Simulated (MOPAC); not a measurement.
**C₅H₇: property calculation (part 1 of 2)**

C₅H₇, multiplicity 2, computed with AM1, unrestricted, COSMO solvent methanol (MOPAC 23.2.5).

The geometry was optimised with AM1.

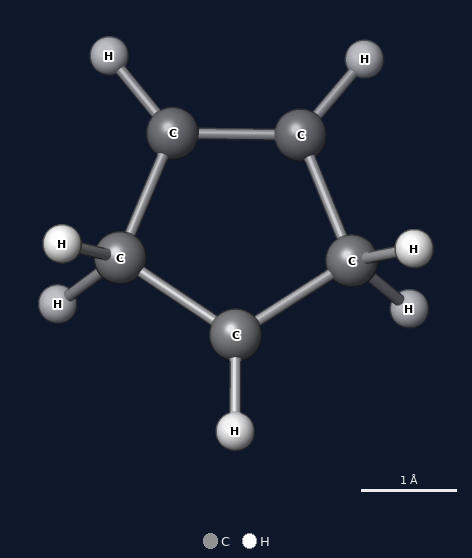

*The input geometry (ball-and-stick view, seen at a tilt).*

## Input (job.mop)
```
am1 uhf bonds density vectors 1scf eps=32.6 charge=0 aux(precision=9) threads=1


C      0.000000 1     0.000000 1     0.000000 1
C      1.486215 1     0.000000 1     0.000000 1
C      1.843534 1     1.465190 1     0.000000 1
C      0.738482 1     2.235864 1    -0.000489 1
C     -0.512964 1     1.394665 1    -0.001014 1
H     -0.619430 1    -0.889168 1     0.000626 1
H      1.897134 1    -0.518646 1    -0.905041 1
H      1.896744 1    -0.519694 1     0.904507 1
H      2.885480 1     1.787711 1     0.000314 1
H      0.681493 1     3.325118 1    -0.000524 1
H     -1.140731 1     1.599673 1    -0.907084 1
H     -1.143248 1     1.601593 1     0.902717 1
```

Hardware: 1 thread of Arm Neoverse N1, 98 GiB of memory available, shared host.

Run as:
```bash
mopac job.mop
```

## What the program printed
```
MOPAC v23.2.5
AM1 CALCULATION RESULTS

 *  AM1        - The AM1 Hamiltonian to be used
 *  UHF        - UNRESTRICTED HARTREE-FOCK CALCULATION
 *
 *
 *
 *                 CHARGE ON SYSTEM = 0
 *
 *
 *
 *  EPS=32.6   - USE COSMO IMPLICIT SOLVATION MODEL
 *  1SCF       - DO 1 SCF AND THEN STOP
 *  THREADS=1  - MULTI-THREADING NOT USED
 *  AUX        - OUTPUT AUXILIARY INFORMATION
 *  VECTORS    - FINAL EIGENVECTORS TO BE PRINTED
 *  DENSITY    - FINAL DENSITY MATRIX TO BE PRINTED
 *  BONDS      - FINAL BOND-ORDER MATRIX TO BE PRINTED
am1 uhf bonds density vectors 1scf eps=32.6 charge=0 aux(precision=9) threads=1

   ATOM   CHEMICAL          X               Y               Z
  NUMBER   SYMBOL      (ANGSTROMS)     (ANGSTROMS)     (ANGSTROMS)

     1       C          0.00000000  *   0.00000000  *   0.00000000  *
     2       C          1.48621500  *   0.00000000  *   0.00000000  *
     3       C          1.84353400  *   1.46519000  *   0.00000000  *
     4       C          0.73848200  *   2.23586400  *  -0.00048900  *
     5       C         -0.51296400  *   1.39466500  *  -0.00101400  *
     6       H         -0.61943000  *  -0.88916800  *   0.00062600  *
     7       H          1.89713400  *  -0.51864600  *  -0.90504100  *
     8       H          1.89674400  *  -0.51969400  *   0.90450700  *
     9       H          2.88548000  *   1.78771100  *   0.00031400  *
    10       H          0.68149300  *   3.32511800  *  -0.00052400  *
    11       H         -1.14073100  *   1.59967300  *  -0.90708400  *
    12       H         -1.14324800  *   1.60159300  *   0.90271700  *

          CARTESIAN COORDINATES

    NO.       ATOM           X           Y           Z

     1         C          0.0000      0.0000      0.0000
     2         C          1.4862      0.0000      0.0000
     3         C          1.8435      1.4652      0.0000
     4         C          0.7385      2.2359     -0.0005
     5         C         -0.5130      1.3947     -0.0010
     6         H         -0.6194     -0.8892      0.0006
     7         H          1.8971     -0.5186     -0.9050
     8         H          1.8967     -0.5197      0.9045
     9         H          2.8855      1.7877      0.0003
    10         H          0.6815      3.3251     -0.0005
    11         H         -1.1407      1.5997     -0.9071
    12         H         -1.1432      1.6016      0.9027

           Empirical Formula: C5 H7  =    12 atoms

      MOLECULAR POINT GROUP   :   C2v

          UHF CALCULATION, NO. OF ALPHA ELECTRONS =   14
                           NO. OF BETA  ELECTRONS =   13

 -------------------------------------------------------------------------------
 am1 uhf bonds density vectors 1scf eps=32.6 charge=0 aux(precision=9) threads=1

     1SCF WAS SPECIFIED, SO BFGS WAS NOT USED
     SCF FIELD WAS ACHIEVED

                              AM1 CALCULATION

          FINAL HEAT OF FORMATION =         31.88830 KCAL/MOL =     133.42067 KJ/MOL
          VAN DER WAALS AREA      =        111.33 SQUARE ANGSTROMS

          DIELECTRIC ENERGY       =         -0.05974 EV
          COSMO AREA              =        111.33 SQUARE ANGSTROMS
          COSMO VOLUME            =         98.15 CUBIC ANGSTROMS

          IONIZATION POTENTIAL    =          8.844370 EV
          ALPHA SOMO LUMO (EV)    =         -8.844  1.100
          BETA  SOMO LUMO (EV)    =         -9.777  1.049
          NO. OF ALPHA ELECTRONS  =         14
          NO. OF BETA  ELECTRONS  =         13
          MOLECULAR WEIGHT        =         67.1103         POINT GROUP:  C2v

          MOLECULAR DIMENSIONS (Angstroms)

            Atom       Atom       Distance
            H    10    H     6     4.41051
            H     7    H    12     3.96655
            H     8    H    11     3.22009

          SCF CALCULATIONS        =          2

          WALL-CLOCK TIME         =      0.020 SECONDS
          COMPUTATION TIME        =      0.018 SECONDS

   ATOM   CHEMICAL          X               Y               Z
  NUMBER   SYMBOL      (ANGSTROMS)     (ANGSTROMS)     (ANGSTROMS)

     1       C          0.00000000  *   0.00000000  *   0.00000000  *
     2       C          1.48621500  *   0.00000000  *   0.00000000  *
     3       C          1.84353400  *   1.46519000  *   0.00000000  *
     4       C          0.73848200  *   2.23586400  *  -0.00048900  *
     5       C         -0.51296400  *   1.39466500  *  -0.00101400  *
     6       H         -0.61943000  *  -0.88916800  *   0.00062600  *
     7       H          1.89713400  *  -0.51864600  *  -0.90504100  *
     8       H          1.89674400  *  -0.51969400  *   0.90450700  *
     9       H          2.88548000  *   1.78771100  *   0.00031400  *
    10       H          0.68149300  *   3.32511800  *  -0.00052400  *
    11       H         -1.14073100  *   1.59967300  *  -0.90708400  *
    12       H         -1.14324800  *   1.60159300  *   0.90271700  *

                             CARTESIAN COORDINATES

   1    C        0.000000000     0.000000000     0.000000000
   2    C        1.486215000     0.000000000     0.000000000
   3    C        1.843534000     1.465190000     0.000000000
   4    C        0.738482000     2.235864000    -0.000489000
   5    C       -0.512964000     1.394665000    -0.001014000
   6    H       -0.619430000    -0.889168000     0.000626000
   7    H        1.897134000    -0.518646000    -0.905041000
   8    H        1.896744000    -0.519694000     0.904507000
   9    H        2.885480000     1.787711000     0.000314000
  10    H        0.681493000     3.325118000    -0.000524000
  11    H       -1.140731000     1.599673000    -0.907084000
  12    H       -1.143248000     1.601593000     0.902717000

           Empirical Formula: C5 H7  =    12 atoms

      MOLECULAR POINT GROUP   :   C2v

          ALPHA EIGENVECTORS

   Root No.       6         7         8         9        10        11        12        13

                 4 a1      1 b1      1 a2      5 a1      6 a1      3 b2      4 b2      2 b1

               -17.054   -15.498   -13.421   -13.329   -12.816   -12.694   -12.235   -10.075

  S   C    1    0.0430   -0.0000   -0.0004    0.1153    0.0029   -0.0001    0.0001   -0.0001
  Px  C    1   -0.2141    0.0001    0.0002    0.1582    0.2792    0.4917    0.0059   -0.0000
  Py  C    1   -0.3070    0.0003   -0.0004    0.2265    0.4119   -0.3361   -0.0045   -0.0005
  Pz  C    1    0.0003    0.3942    0.0002   -0.0001   -0.0004    0.0001   -0.0001   -0.4817
  S   C    2    0.0331   -0.0000    0.0000   -0.0210    0.0468   -0.0128    0.0801   -0.0000
  Px  C    2    0.1929   -0.0001   -0.0001   -0.1359   -0.2297   -0.4701   -0.0437    0.0001
  Py  C    2   -0.2642    0.0003   -0.0013    0.2294   -0.2770    0.0312    0.4264   -0.0000
  Pz  C    2    0.0003    0.4573    0.5027    0.0013   -0.0004   -0.0003    0.0005   -0.0701
  S   C    3    0.0474    0.0001    0.0000   -0.0091   -0.0652    0.0805    0.0326    0.0000
  Px  C    3    0.3625   -0.0002   -0.0009    0.4401    0.0403    0.0806   -0.2581   -0.0002
  Py  C    3    0.1625   -0.0003    0.0013   -0.2386    0.3716    0.0886   -0.3358    0.0000
  Pz  C    3    0.0002    0.2608    0.1018    0.0005    0.0001   -0.0001    0.0002    0.6098
  S   C    4    0.0475   -0.0001   -0.0001   -0.0091   -0.0633   -0.0819   -0.0325    0.0000
  Px  C    4    0.0272   -0.0003    0.0013   -0.3763    0.3364   -0.0476    0.2248   -0.0004
  Py  C    4    0.3964   -0.0003   -0.0010    0.3301    0.1693   -0.1027    0.3583   -0.0001
  Pz  C    4    0.0001    0.2610   -0.1015   -0.0004    0.0005   -0.0002    0.0001    0.6100
  S   C    5    0.0331    0.0002    0.0002   -0.0210    0.0462    0.0139   -0.0801   -0.0000
  Px  C    5   -0.3146   -0.0002   -0.0003    0.2627   -0.1770   -0.1957   -0.4146    0.0001
  Py  C    5    0.0899    0.0004   -0.0002   -0.0479   -0.3209    0.4232   -0.1056    0.0002
  Pz  C    5    0.0000    0.4579   -0.5021   -0.0012    0.0008   -0.0002   -0.0007   -0.0701
  S   H    6    0.2571   -0.0001   -0.0001   -0.1466   -0.4053   -0.0045    0.0003    0.0001
  S   H    7    0.1543   -0.2691   -0.3442   -0.1454    0.0670   -0.1755   -0.1476    0.0597
  S   H    8    0.1548    0.2687    0.3450   -0.1438    0.0666   -0.1760   -0.1472   -0.0597
  S   H    9    0.2828   -0.0001   -0.0003    0.2835    0.0798    0.1431   -0.2942    0.0000
  S   H   10    0.2828   -0.0003   -0.0009    0.2830    0.0837   -0.1415    0.2943   -0.0001
  S   H   11    0.1543   -0.2694    0.3449   -0.1437    0.0626    0.1769    0.1473    0.0598
  S   H   12    0.1549    0.2691   -0.3437   -0.1458    0.0636    0.1776    0.1469   -0.0597

   Root No.      14        15        16        17        18        19        20        21

                 3 b1      2 a2      7 a1      5 b2      8 a1      6 b2      3 a2      4 b1

                -8.844     1.100     3.699     3.984     3.993     4.289     4.534     4.558

  S   C    1   -0.0001    0.0001    0.3467   -0.0282   -0.4244   -0.0005    0.0000    0.0000
  Px  C    1    0.0001   -0.0001    0.1295    0.3623    0.0670   -0.1543   -0.0002   -0.0007
  Py  C    1    0.0003    0.0002    0.1858   -0.2395    0.1458    0.1076    0.0003   -0.0006
  Pz  C    1    0.7701    0.0000   -0.0002    0.0000   -0.0002    0.0003   -0.0036   -0.1398
  S   C    2    0.0000    0.0000   -0.0672   -0.1106    0.2531   -0.2048   -0.0004   -0.0001
  Px  C    2   -0.0000    0.0000    0.3750    0.2998   -0.1494   -0.3120   -0.0005   -0.0010
  Py  C    2   -0.0001   -0.0000    0.3136   -0.2715    0.2579   -0.0899    0.0007   -0.0002
  Pz  C    2   -0.1872    0.0477    0.0005   -0.0000    0.0003   -0.0017   -0.4825    0.5130
  S   C    3   -0.0001   -0.0000   -0.0415    0.1636   -0.1687    0.3824   -0.0000    0.0014
  Px  C    3   -0.0001   -0.0002    0.1607    0.1742    0.0253   -0.0263    0.0000    0.0004
  Py  C    3    0.0002    0.0002    0.2807   -0.1580    0.2637    0.0161    0.0000    0.0007
  Pz  C    3    0.2361    0.6793   -0.0002    0.0002   -0.0001    0.0003    0.1668   -0.0691
  S   C    4   -0.0001    0.0001   -0.0417   -0.1843   -0.1449   -0.3821    0.0003   -0.0007
  Px  C    4    0.0001    0.0003    0.2075    0.2379    0.2089   -0.0239    0.0001   -0.0005
  Py  C    4    0.0001   -0.0000    0.2478   -0.0927    0.1281    0.0199    0.0007    0.0005
  Pz  C    4    0.2362   -0.6791    0.0004   -0.0002    0.0000    0.0001   -0.1701   -0.0607
  S   C    5    0.0000   -0.0000   -0.0671    0.1423    0.2364    0.2067   -0.0010    0.0011
  Px  C    5    0.0001   -0.0000    0.1645    0.3943    0.2433   -0.0241    0.0005   -0.0011
  Py  C    5   -0.0001    0.0000    0.4604   -0.1928   -0.0271    0.3236    0.0005    0.0008
  Pz  C    5   -0.1872   -0.0477   -0.0006    0.0010    0.0004   -0.0014    0.5078    0.4879
  S   H    6    0.0000   -0.0000   -0.0843    0.0388    0.5801    0.0005    0.0001   -0.0008
  S   H    7    0.2374    0.1350    0.0680   -0.1439   -0.0296    0.2127   -0.3269    0.3519
  S   H    8   -0.2372   -0.1349    0.0675   -0.1439   -0.0299    0.2151    0.3282   -0.3511
  S   H    9    0.0000   -0.0000   -0.2277   -0.2797    0.0518   -0.3092   -0.0001   -0.0016
  S   H   10    0.0000   -0.0001   -0.2276    0.2839    0.0137    0.3083   -0.0009    0.0001
  S   H   11    0.2376   -0.1351    0.0671    0.1396   -0.0484   -0.2163    0.3461    0.3333
  S   H   12   -0.2372    0.1349    0.0679    0.1393   -0.0486   -0.2149   -0.3437   -0.3355

           BETA EIGENVECTORS

   Root No.       6         7         8         9        10        11        12        13

                 4 a1      1 b1      1 a2      5 a1      6 a1      3 b2      4 b2      2 b1

               -16.964   -15.073   -13.259   -13.234   -12.695   -12.478   -12.249    -9.777
```
